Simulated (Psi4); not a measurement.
# HSE06/6-31G(d) (spherical functions) run of C5H10O2 (SMILES CC1OCCCO1)

Aim: the energy change on altering one bond length of C5H10O2 at HSE06/6-31G* (spherical functions), from 2 runs. 

Program for the calculation: Psi4 1.11.

2 further runs of the same task are left out: 2 set aside as unsound or not needed. Runs told in other sessions of the task aren't counted.

### Step 1. The structure to begin with

C5H10O2 has 17 atoms, charge 0, and is taken as a singlet. As SMILES, `CC1OCCCO1`. Geometry: relaxed at PBE0-D4/def2-TZVP. This is one conformer, not always the lowest.

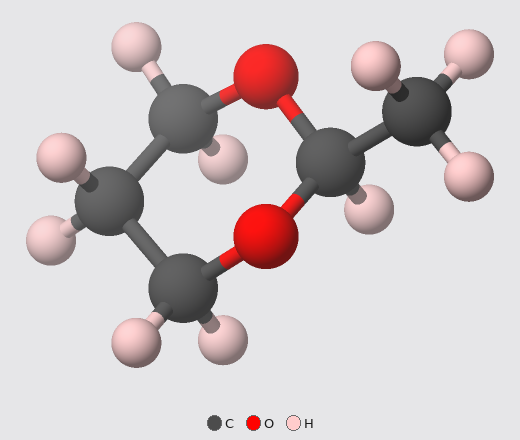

The structure, seen from a chosen angle (carbon dark grey, oxygen red, hydrogen pink).

### Step 2. Energy and forces at HSE06/6-31G(d) (spherical functions)

Input file c5h10o2.xyz:

```xyz
17
C5H10O2
C      2.393160     0.285520    -0.189430
C      0.965190    -0.175370    -0.171370
O      0.226550     0.627920    -1.050360
C     -1.131110     0.240520    -1.090330
C     -1.736880     0.287950     0.299350
C     -0.856460    -0.519300     1.234040
O      0.485650    -0.088880     1.142420
H      2.992480    -0.332530     0.479290
H      2.442140     1.323010     0.143930
H      2.793960     0.216700    -1.200870
H      0.873680    -1.228060    -0.504680
H     -1.631230     0.922860    -1.779220
H     -1.211510    -0.778950    -1.501460
H     -1.780660     1.324810     0.643470
H     -2.754650    -0.113110     0.288510
H     -0.918450    -1.589730     0.978820
H     -1.151860    -0.403380     2.277870
```

Input file c5h10o2.py:

```python
import psi4

psi4.set_memory(2200000000)
psi4.set_num_threads(1)
psi4.core.set_output_file('psi4.out', False)

with open('c5h10o2.xyz') as f:
    atoms = ''.join(f.readlines()[2:])
molecule = psi4.geometry('0 1\n' + atoms + 'symmetry c1\nno_reorient\nno_com')

options = {'basis': '6-31G*', 'reference': 'rks', 'puream': True, 'e_convergence': 1e-09, 'd_convergence': 1e-08, 'scf_type': 'pk', 'dft_radial_points': 99, 'dft_spherical_points': 590}
psi4.set_options(options)

e_tot = psi4.gradient("hse06", molecule=molecule)
print('gradient / Eh bohr^-1')
print(e_tot.np.round(6))
```

The run is started by

```console
python c5h10o2.py
```

psi4.out, shortened:

```text
[...]
  Running in c1 symmetry.
[...]
  Nuclear repulsion =  342.935348020058882
[...]
  Multiplicity = 1
[...]
  Nalpha       = 28
  Nbeta        = 28
[...]
    Number of basis functions: 118
[...]
   @RKS iter   1:  -346.27047143026806   -1.03114e-01   6.98363e-03 ADIIS/DIIS
[...]
   @RKS iter  11:  -346.61819616232015    1.47793e-12   8.08830e-09 DIIS
[...]
    Orbital Energies [Eh]
    ---------------------
    Doubly Occupied:
       1A    -19.204596     2A    -19.204576     3A    -10.301821
       4A    -10.256613     5A    -10.256608     6A    -10.209343
       7A    -10.192871     8A     -1.088498     9A     -1.016265
      10A     -0.809900    11A     -0.734260    12A     -0.680664
      13A     -0.630412    14A     -0.578316    15A     -0.500342
      16A     -0.495131    17A     -0.484253    18A     -0.445508
      19A     -0.439770    20A     -0.396433    21A     -0.391228
      22A     -0.376240    23A     -0.372927    24A     -0.347140
      25A     -0.316696    26A     -0.310621    27A     -0.260209
      28A     -0.252722
[...]
  @RKS Final Energy:  -346.61819616232015
   => Energetics <=
    Nuclear Repulsion Energy =            342.9353480200588820
    One-Electron Energy =               -1151.2172010767128540
    Two-Electron Energy =                 498.8208219132856698
    DFT Exchange-Correlation Energy =     -37.1571650189518579
    Empirical Dispersion Energy =           0.0000000000000000
    VV10 Nonlocal Energy =                  0.0000000000000000
    Total Energy =                       -346.6181961623201460
[...]
 Multipole Moments:
 ------------------------------------------------------------------------------------
     Multipole            Electronic (a.u.)      Nuclear  (a.u.)        Total (a.u.)
 ------------------------------------------------------------------------------------
 L = 1.  Multiply by 2.5417464519 to convert [e a0] to [Debye]
 Dipole X            :         -6.4990108            5.9618970           -0.5371138
 Dipole Y            :         -8.6597568            8.2578386           -0.4019182
 Dipole Z            :         -2.0629016            1.9949839           -0.0679177
 Magnitude           :                                                    0.6742717
[...]
  -Total Gradient:
     Atom            X                  Y                   Z
    ------   -----------------  -----------------  -----------------
       1       -0.000955490999    -0.000485287153    -0.000036327746
       2        0.002564631441     0.001872216549     0.000309912149
       3       -0.001073386925    -0.002568769152     0.002083675741
       4       -0.000961163825     0.000199627385     0.001040007718
       5        0.002100135857    -0.000277618877    -0.000341728107
       6       -0.001137831852     0.000698473643    -0.000498257725
       7       -0.001659812292    -0.000935159195    -0.002905752383
       8       -0.001125724260     0.000908696243    -0.001243230770
       9       -0.000171680009    -0.001690819448    -0.000532432770
      10       -0.000769914326    -0.000068116105     0.001733780420
      11       -0.000268274242     0.001372706236     0.000479442717
      12        0.000587975209    -0.001077516205     0.001264842984
[...]
```

On the terminal:

```text
gradient / Eh bohr^-1
[[-9.550e-04 -4.850e-04 -3.600e-05]
 [ 2.565e-03  1.872e-03  3.100e-04]
 [-1.073e-03 -2.569e-03  2.084e-03]
 [-9.610e-04  2.000e-04  1.040e-03]
 [ 2.100e-03 -2.780e-04 -3.420e-04]
 [-1.138e-03  6.980e-04 -4.980e-04]
 [-1.660e-03 -9.350e-04 -2.906e-03]
 [-1.126e-03  9.090e-04 -1.243e-03]
 [-1.720e-04 -1.691e-03 -5.320e-04]
 [-7.700e-04 -6.800e-05  1.734e-03]
 [-2.680e-04  1.373e-03  4.790e-04]
 [ 5.880e-04 -1.078e-03  1.265e-03]
 [ 4.220e-04  1.613e-03  5.940e-04]
 [-2.710e-04 -1.566e-03 -4.790e-04]
 [ 2.075e-03  4.000e-04 -1.140e-04]
 [ 3.950e-04  1.684e-03  3.870e-04]
 [ 2.310e-04 -9.400e-05 -1.744e-03]]
```

Run time: 88 s. Hardware: 1 thread of Intel Xeon 6975P-C (Granite Rapids), shared host; peak memory 0.94 GiB.

### Step 3. The distorted shape

Input file job.in:

```
memory 2200 mb

molecule geom {
  0 1
  C      2.540860     0.227560    -0.711346
  C      1.112890    -0.233330    -0.693286
  O      0.374250     0.569960    -1.572276
  C     -0.983410     0.182560    -1.612246
  C     -1.589180     0.229990    -0.222566
  C     -0.708760    -0.577260     0.712124
  O      0.633350    -0.146840     0.620504
  H      3.140180    -0.390490    -0.042626
  H      2.589840     1.265050    -0.377986
  H      2.941660     0.158740    -1.722786
  H      1.021380    -1.286020    -1.026596
  H     -1.483530     0.864900    -2.301136
  H     -1.063810    -0.836910    -2.023376
  H     -1.632960     1.266850     0.121554
  H     -2.606950    -0.171070    -0.233406
  H     -0.770750    -1.647690     0.456904
  H     -1.151860    -0.403380     2.277870
  units angstrom
  symmetry c1
}

set reference rks
set puream true
set e_convergence 1e-09
set d_convergence 1e-08
set scf_type pk
set dft_radial_points 99
set dft_spherical_points 590

e, wfn = gradient('hse06/6-31G*', return_wfn=True)
oeprop(wfn, 'QUADRUPOLE', 'WIBERG_LOWDIN_INDICES', 'DIPOLE', title='HSE06')
```

The run is started by

```console
psi4 job.in job.out -n 1
```

job.out, shortened:

```text
[...]
  Running in c1 symmetry.
[...]
  Nuclear repulsion =  340.719483532466938
[...]
  Multiplicity = 1
[...]
  Nalpha       = 28
  Nbeta        = 28
[...]
    Number of basis functions: 118
[...]
   @RKS iter   1:  -346.16633135424325   -1.71466e-01   7.14488e-03 ADIIS/DIIS
[...]
   @RKS iter  12:  -346.54398429477834    8.81073e-12   5.62467e-09 DIIS
[...]
  @RKS Final Energy:  -346.54398429477834
   => Energetics <=
    Nuclear Repulsion Energy =            340.7194835324669384
    One-Electron Energy =               -1146.4991938878915789
    Two-Electron Energy =                 496.2849585428003252
    DFT Exchange-Correlation Energy =     -37.0492324821540180
    Empirical Dispersion Energy =           0.0000000000000000
    VV10 Nonlocal Energy =                  0.0000000000000000
    Total Energy =                       -346.5439842947783404
[...]
  -Total Gradient:
     Atom            X                  Y                   Z
    ------   -----------------  -----------------  -----------------
       1       -0.001103993391    -0.000509487798    -0.000824644976
       2        0.002316373283     0.002976826868     0.005711231323
       3       -0.000579989668    -0.002404345473     0.001438230014
       4       -0.005154267776     0.002647151616     0.001979966168
       5        0.004681900841    -0.002671083299    -0.012926990513
       6        0.008629226003    -0.012258409936    -0.059676425883
       7        0.012273298271     0.000588830172    -0.013213877319
       8       -0.001094970730     0.000868482643    -0.001204303653
       9       -0.000108065042    -0.001624236365    -0.000538892936
      10       -0.000502300404     0.000067712375     0.001719080113
      11       -0.000416009730     0.001192281048     0.000514958677
      12        0.001269768516    -0.001139525314     0.000453471871
[...]
```

Run time: 93 s. Hardware: 1 thread of Intel Xeon 6975P-C (Granite Rapids), shared host; peak memory 0.94 GiB.

### Step 4. Results

At HSE06/6-31G* (spherical functions):

| quantity | value |
| --- | --- |
| first shape: total energy | -346.61820 Eh |
| first shape: dipole moment | 1.71 D |
| first shape: HOMO energy | -6.88 eV |
| first shape: LUMO energy | 2.50 eV |
| first shape: HOMO–LUMO gap | 9.37 eV |
| first shape: largest force on an atom | 0.179 eV/Å |
| distorted shape: total energy | -346.54398 Eh |
| distorted shape: dipole moment | 1.75 D |
| distorted shape: HOMO energy | -6.92 eV |
| distorted shape: LUMO energy | -0.14 eV |
| distorted shape: HOMO–LUMO gap | 6.79 eV |
| distorted shape: largest force on an atom | 4.590 eV/Å |
| energy change with the C6–H17 bond stretched from 1.091 to 1.637 Å | 2.019 eV |

In words: With the C6–H17 bond stretched from 1.091 to 1.637 Å the energy rises by 2.02 eV (195 kJ/mol). The first shape isn't relaxed at this level, so the change isn't measured from a minimum.
